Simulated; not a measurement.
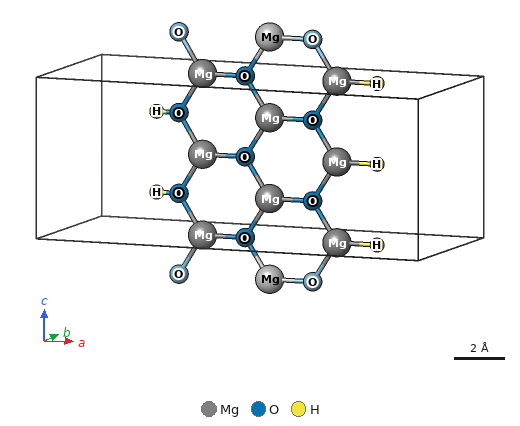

Figure 1. The structure as given in the input (ball-and-stick view of the 2 repeat of the cell, with the vacuum cut short, seen slightly off an axis; neighbours outside the cell are drawn fainter).

Run report: Mg$_{3}$H$_{2}$O$_{3}$, single-point calculation

- system: Mg$_{3}$H$_{2}$O$_{3}$ (8 atoms in the cell)
- method: DFT, PBE, plane waves, PAW

The run did not end well.

Log
```
Engine: dft, x86_64-unknown-linux-gnu
Pseudopotentials: kind: paw
Pseudopotential: Mg, paw, valence charge 10, recommended cutoff 420 eV (normal), Mg.paw
Pseudopotential: O, paw, valence charge 6, recommended cutoff 420 eV (normal), O.paw
Pseudopotential: H, paw, valence charge 1, recommended cutoff 420 eV (normal), H.paw
Functional definition: PBE
  parameter kappa = 0.804
  parameter beta = 0.06672455060314922
  exchange = pbe_x(kappa = kappa, mu = beta*pi^2/3)
  correlation = pbe_c(beta = beta)
Crystal: 8 atoms, lattice volume = 561.031 Å³
Basis set: ecut = 420 eV, 11005 PW (Γ), exchange–correlation on 250×128×48 points (8 copies of the dense FFT grid, shifted against one another)
Bands: 35, of which v1, the nominal top of the filled ones, is band 25 counted from 1 (24 counted from 0)
Symmetry: 4 space group operations
Space group: Pmm2 (ITA 25), of the structure as read, at distance tolerance 8.2e-5 Å
Magnetic group: BNS 25.57 (UNI 155), of the structure as read, at distance tolerance 8.2e-5 Å
k-points: 9 of 16
Non-local potential: Mg, projectors of the file, l = 0: 3, l = 1: 2, l = 2: 1
Non-local potential: O, projectors of the file, l = 0: 2, l = 1: 2, l = 2: 1
Non-local potential: H, projectors of the file, l = 0: 2, l = 1: 1
PAW form: soft (Blöchl's): semilocal exchange-correlation on the pseudo side does not see the compensation charge
PAW one-centre angular grid: Mg, 110 points (default); XC on 64 Gauss nodes
PAW one-centre angular grid: O, 110 points (default); XC on 64 Gauss nodes
PAW one-centre angular grid: H, 110 points (default); XC on 64 Gauss nodes
Initial density: superposition of atomic densities (neutral atoms: chi_scale 0, normalization atom)
Starting moments: Σ|m| = 4 μB on 4 of 8 sites
Initial wavefunctions: pseudopotential atomic-orbital guess
Functional: x = pbe(κ = 0.804, μ = 0.2195149727645171), c = pbe(β = 0.06672455060314922)
SCF iter   1: F=—  HF=-7518.378085 eV  |F-HF|=—  |Δ(HF+E_count)|=         —  Δρ=5.49e-2 (↑3.83e-2 ↓5.49e-2)  dr2=3.22e1  dr2_m=5.63e0  M=0.000 μB ∫|m|=0.376 μB  β_m=0.95  ethr=3.10e-3  ⟨swp⟩=11.2  Hψ=3357  notcnv=0
SCF iter   2: F=—  HF=-7556.837242 eV  |F-HF|=—  |Δ(HF+E_count)|=    3.85e1  Δρ=1.02e-1 (↑1.02e-1 ↓9.82e-2)  dr2=4.81e2  dr2_m=6.27e-2  M=-0.019 μB ∫|m|=0.116 μB  β_m=0.95  ethr=3.10e-3  ⟨swp⟩=8.4  Hψ=2495  notcnv=0  defer=67  κ⁻¹=1.0e0(r=1)
SCF iter   3: F=—  HF=-7537.942458 eV  |F-HF|=—  |Δ(HF+E_count)|=    1.89e1  Δρ=6.25e-2 (↑6.25e-2 ↓6.16e-2)  dr2=3.84e2  dr2_m=2.19e-3  M=-0.000 μB ∫|m|=0.019 μB  β_m=0.95  ethr=3.10e-3  ⟨swp⟩=8.7  Hψ=2866  notcnv=0  defer=56  κ⁻¹=1.0e0(r=1)
SCF iter   4: F=—  HF=-7689.082999 eV  |F-HF|=—  |Δ(HF+E_count)|=    1.51e2  Δρ=1.32e-1 (↑1.32e-1 ↓1.32e-1)  dr2=4.41e2  dr2_m=7.34e-5  M=0.000 μB ∫|m|=0.004 μB  β_m=0.95  ethr=3.10e-3  ⟨swp⟩=16.4  Hψ=5398  notcnv=0  defer=101  κ⁻¹=1.0e0(r=1)
SCF iter   5: F=—  HF=-7921.087395 eV  |F-HF|=—  |Δ(HF+E_count)|=    2.32e2  Δρ=1.50e-1 (↑1.50e-1 ↓1.50e-1)  dr2=3.08e3  dr2_m=4.52e-6  M=-0.004 μB ∫|m|=0.010 μB  β_m=0.95  ethr=3.10e-3  ⟨swp⟩=19.0  Hψ=7769  notcnv=0  defer=67  κ⁻¹=1.0e0(r=1)
SCF iter   6: F=—  HF=-8543.822813 eV  |F-HF|=—  |Δ(HF+E_count)|=    6.23e2  Δρ=2.57e-1 (↑2.57e-1 ↓2.57e-1)  dr2=8.06e3  dr2_m=5.66e-4  M=-0.062 μB ∫|m|=0.071 μB  β_m=0.95  ethr=3.10e-3  ⟨swp⟩=28.3  Hψ=15746  notcnv=0  defer=103  κ⁻¹=1.0e0(r=1)
SCF iter   7: F=—  HF=-9813.761207 eV  |F-HF|=—  |Δ(HF+E_count)|=    1.27e3  Δρ=3.17e-1 (↑3.17e-1 ↓3.17e-1)  dr2=6.16e3  dr2_m=9.51e-5  M=0.000 μB ∫|m|=0.007 μB  β_m=0.95  ethr=3.10e-3  ⟨swp⟩=26.2  Hψ=16657  notcnv=0  defer=128  κ⁻¹=1.0e0(r=1)
SCF iter   8: F=—  HF=-13364.840167 eV  |F-HF|=—  |Δ(HF+E_count)|=    3.55e3  Δρ=4.37e-1 (↑4.37e-1 ↓4.37e-1)  dr2=2.30e4  dr2_m=2.63e-5  M=0.000 μB ∫|m|=0.012 μB  β_m=0.95  ethr=3.10e-3  ⟨swp⟩=28.9  Hψ=19454  notcnv=0  defer=138  κ⁻¹=1.0e0(r=1)
SCF iter   9: F=—  HF=-15075.213122 eV  |F-HF|=—  |Δ(HF+E_count)|=    1.71e3  Δρ=4.94e-1 (↑4.94e-1 ↓4.94e-1)  dr2=2.63e4  dr2_m=1.35e-5  M=-0.001 μB ∫|m|=0.008 μB  β_m=0.95  ethr=3.10e-3  ⟨swp⟩=29.7  Hψ=21049  notcnv=0  defer=175  κ⁻¹=1.0e0(r=1)
SCF iter  10: F=—  HF=-16772.374820 eV  |F-HF|=—  |Δ(HF+E_count)|=    1.70e3  Δρ=5.19e-1 (↑5.19e-1 ↓5.19e-1)  dr2=2.17e4  dr2_m=6.90e-5  M=-0.003 μB ∫|m|=0.015 μB  β_m=0.95  ethr=3.10e-3  ⟨swp⟩=31.2  Hψ=21796  notcnv=0  defer=166  κ⁻¹=1.0e0(r=1)
SCF iter  11: F=—  HF=-20607.265654 eV  |F-HF|=—  |Δ(HF+E_count)|=    3.83e3  Δρ=5.29e-1 (↑5.29e-1 ↓5.29e-1)  dr2=3.05e4  dr2_m=2.85e-5  M=0.000 μB ∫|m|=0.006 μB  β_m=0.95  ethr=3.10e-3  ⟨swp⟩=24.9  Hψ=18640  notcnv=0  defer=177  κ⁻¹=1.0e0(r=1)
WARN: SCF iteration 11: the Harris–Foulkes energy stands at -2.0607e4 eV, against -7518.3781 eV at iteration 1 (that of least residual so far), and has stood under the runaway watch's bar for 3 iterations running; the SCF is not ended for it (`scf.max_iter` in the input reference has the rule and what to try)
SCF iter  12: F=—  HF=-19053.455528 eV  |F-HF|=—  |Δ(HF+E_count)|=    1.55e3  Δρ=5.29e-1 (↑5.29e-1 ↓5.29e-1)  dr2=2.98e4  dr2_m=7.49e-5  M=-0.010 μB ∫|m|=0.018 μB  β_m=0.95  ethr=3.10e-3  ⟨swp⟩=28.1  Hψ=19268  notcnv=0  defer=173  κ⁻¹=1.0e0(r=1)
SCF iter  13: F=—  HF=-15936.111452 eV  |F-HF|=—  |Δ(HF+E_count)|=    3.12e3  Δρ=5.37e-1 (↑5.37e-1 ↓5.37e-1)  dr2=2.14e4  dr2_m=5.58e-5  M=-0.001 μB ∫|m|=0.013 μB  β_m=0.95  ethr=3.10e-3  ⟨swp⟩=29.9  Hψ=19201  notcnv=0  defer=164  κ⁻¹=1.0e0(r=1)
SCF iter  14: F=—  HF=-20393.476869 eV  |F-HF|=—  |Δ(HF+E_count)|=    4.46e3  Δρ=5.37e-1 (↑5.37e-1 ↓5.37e-1)  dr2=3.03e4  dr2_m=1.92e-5  M=0.000 μB ∫|m|=0.006 μB  β_m=0.95  ethr=3.10e-3  ⟨swp⟩=24.6  Hψ=17544  notcnv=0  defer=177  κ⁻¹=1.0e0(r=1)
SCF iter  15: F=—  HF=-19854.088257 eV  |F-HF|=—  |Δ(HF+E_count)|=    5.39e2  Δρ=5.36e-1 (↑5.36e-1 ↓5.36e-1)  dr2=3.06e4  dr2_m=2.14e-5  M=-0.000 μB ∫|m|=0.009 μB  β_m=0.95  ethr=3.10e-3  ⟨swp⟩=28.0  Hψ=19497  notcnv=0  defer=175  κ⁻¹=1.0e0(r=1)
```

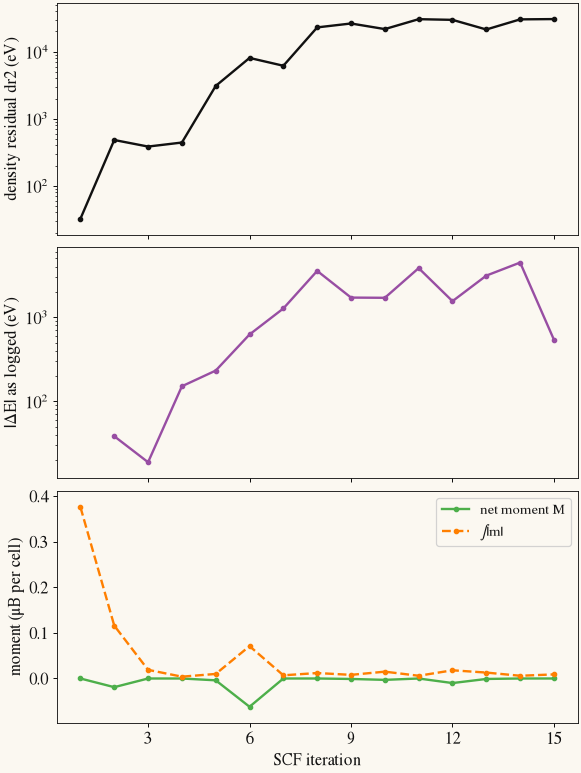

Figure 2. Convergence of the self-consistent field: density residual dr2, size of the energy change and magnetic moment against the SCF iteration. The run ended after 15 iterations. The net moment stays at 0.0 μB per cell, and ∫|m| falls to zero.

```
Error: SIGTERM received: cancelled by the caller after 15 completed SCF iterations
```

This output came from the following input.

Input file
```yaml
crystal:
  lattice:
    - [18.4, 0.0, 0.0]
    - [0.0, 9.3, 0.0]
    - [0.0, 0.0, 3.2785796705]
  atoms:
    - { symbol: Mg, position: [0.3494234933, 0.5, 0.0], spin: 1.0 }
    - { symbol: Mg, position: [0.5074333274, 0.5, 0.5] }
    - { symbol: Mg, position: [0.6658908165, 0.5, 0.0], spin: 1.0 }
    - { symbol: O, position: [0.2940497897, 0.5, 0.5], spin: 1.0 }
    - { symbol: O, position: [0.4500890592, 0.5, 1.0] }
    - { symbol: O, position: [0.608717811, 0.5, 0.5], spin: 1.0 }
    - { symbol: H, position: [0.7606245936, 0.5, 1.0] }
    - { symbol: H, position: [0.2414885005, 0.5, 0.5] }
basis:
  ecutwfc: 420
kpoints:
  mp_grid: { grid: [1, 1, 16] }
hamiltonian:
  xc: pbe
scf:
  occupations: { method: gaussian, width: 0.05 }
  mixing: { algorithm: broyden, beta: 0.95, ndim: 1, preconditioner: none }
  max_iter: 50
output:
  forces: true
  eigenvalues: true
  stress: true
magnetization:
  spin_polarized: true
```

Run as:
```bash
dft run input.yaml --threads 4 --pin off --max-ram 9216MiB --backend cpu --events-out ev --progress --plain --runs-dir out
```

Outcome

```json
{"quantity": "outcome", "value": "stopped at the time limit"}
{"quantity": "hardware", "value": "4 threads of Intel Xeon @ 2.50GHz (Skylake/Cascade Lake), 64 GiB of memory available, shared host"}
{"quantity": "wall time", "value": "80 s (CPU time 5 min)"}
{"quantity": "peak memory", "value": "0.95 GiB"}
```

This input holds a deliberate fault: mixing far too strong (`scf.mixing`). Undamped mixing lets the charge slosh. The run was cut off by its time limit, so the output is incomplete.
